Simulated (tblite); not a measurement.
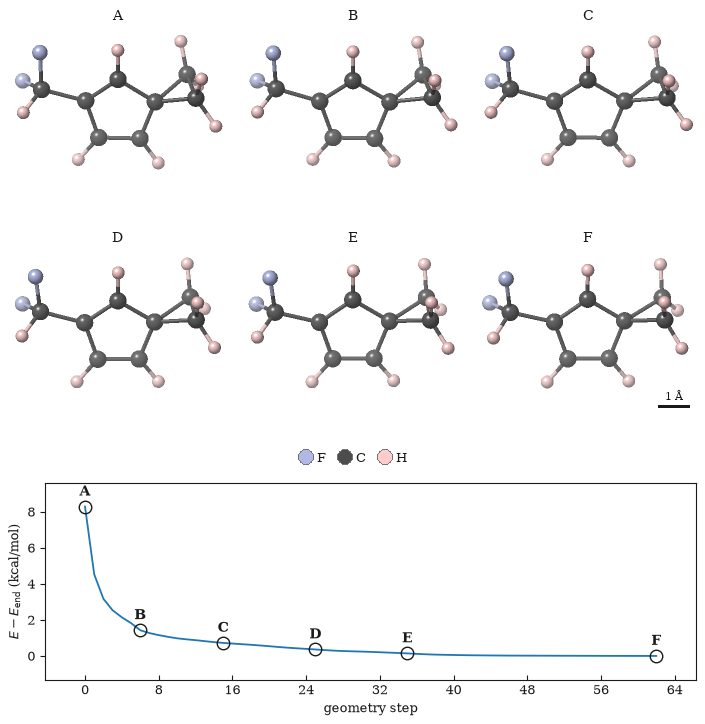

Frames of a relaxation of C8H8F2, marked on the history of the run. The picture is a ball-and-stick view, seen at a tilt.

Theory: tblite 0.8.0, GFN2-xTB geometry optimisation, gas phase. 

Q: What happens along the run?

A: The largest move after the best rigid fit is that of an H atom, 0.34 Å. Largest moves by element: H 0.34 Å, F 0.24 Å, C 0.18 Å. Some distances before and after: C–C 1.470 → 1.522 Å, C–H 1.121 → 1.079 Å, C–C 1.517 → 1.477 Å, C–F 1.402 → 1.364 Å. Bond angles that change, for instance: C–C–C 113.0° → 121.9°, C–C–H 123.5° → 116.5°, C–C–H 112.2° → 116.5°. After 62 geometry steps the energy has fallen by 8.29 kcal/mol. Cost: 0.67 s on 1 thread of Arm Neoverse N1, on a shared host. From step 0 to 6: an H atom moves most (0.08 Å), energy −6.86 kcal/mol. From step 6 to 15: an H atom moves most (0.09 Å), energy −0.70 kcal/mol. From step 15 to 25: an H atom moves most (0.10 Å), energy −0.36 kcal/mol. From step 25 to 35: an H atom moves most (0.11 Å), energy −0.22 kcal/mol. From step 35 to 62: an F atom moves most (0.09 Å), energy −0.14 kcal/mol.
